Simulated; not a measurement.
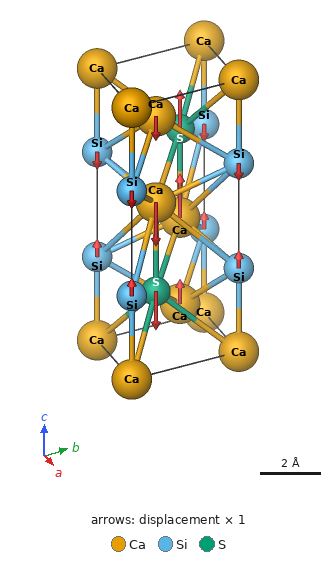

A relaxation of crystalline Ca$_{5}$Si$_{2}$S$_{2}$ (a generated structure, set up in P-3m1) (coarse preliminary run). The starting structure is drawn; red arrows show the displacements (the part carried along by the change of the cell is left out), at their true length.

Style: ball-and-stick. Shown: the cell of the calculation, slightly off an axis.

All numbers below come from DFT PBE, scalar-relativistic, plane waves, PAW. Settings: plane-wave cutoff 420 eV; k-point mesh 6 × 6 × 2; occupations gaussian; smearing width 0.1 eV; no spin polarisation; cell and atoms relaxed; force threshold 0.04 eV/Å; at most 70 steps.

### Describe the change and its energy.

The largest moves relative to the cell, 1.54 Å, are those of Ca atoms. Largest moves by element: Ca 1.54 Å, S 1.37 Å, Si 0.64 Å. Cell: a = b 4.932 → 4.960 Å (+0.6 %), c 9.431 → 9.812 Å (+4.0 %). Volume +5.2 %. Some distances before and after: Ca–S 3.362 → 5.562 Å, Ca–Ca 5.145 → 3.518 Å, Si–Si 3.638 → 2.512 Å, S–Si 2.913 → 3.897 Å. Near contacts open, among them: Ca–S (3.36 → 5.56 Å). Among the angles between lasting bonds that change: Ca–S–Ca 67.1° → 109.0°, Ca–S–Ca 112.9° → 71.0°, Ca–S–Ca 105.8° → 109.9°. The space group stays P-3m1 (No. 164). After 13 accepted moves (14 points after the start) the energy has fallen by 1104 meV per atom. The largest force component goes from 1.1 to 0.0068 eV/Å. Pressure: 4.80 GPa at the start and 0.02 GPa at the end. The SCF was repeated once at an unchanged geometry on a basis and grid sized afresh for the cell, which shifted the energy by 0.1 meV per atom at most.

Cost: the PBE cell relaxation behind this (9 atoms in its input) took 4.5 min on one thread of Intel Xeon at 2.5 GHz (Skylake/Cascade Lake), with a peak memory of 0.5 GiB. The command was `dft run input.yaml --threads 1 --pin off --max-ram 2560MiB --backend cpu --events-out ev --progress --plain --runs-dir out`. The host was shared, so the time is rough. The program was a development build.
